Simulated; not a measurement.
# A vibronic line shape

A model of a colour centre with displaced harmonic modes; the modes are chosen for illustration and stand for no material. The left panel shows three vibrations and how strongly an electronic transition excites each, the right one the spectrum that follows, at 77 K and 200 K. The transition without any vibration lies at 1.469 eV (dashed).

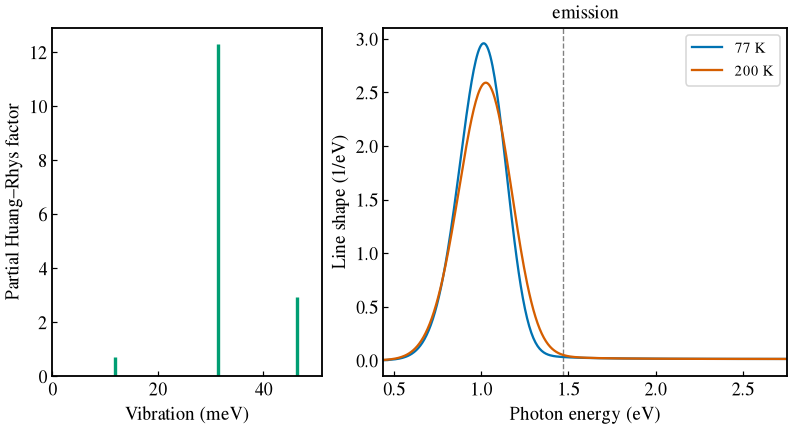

The Huang–Rhys factors add up to 15.96, the mean number of quanta that the transition leaves behind at low temperature. The mode at 31.5 meV carries the largest part of the relaxation energy, which is 0.53 eV in all. At absolute zero the zero-phonon line has a share exp(−15.96) = 1.2 × 10⁻⁷ of the line shape, before the factor of the photon energy that emission and absorption add, so the spectrum is all sideband. From 77 K to 200 K the emission's width at half height goes from 306 to 354 meV.

Unless a measurement is named, the values are calculated.

Cost of the run (sum-sidebands (post-processing)): 0.69 s of wall time on 1 thread of Arm Neoverse N1, shared host.
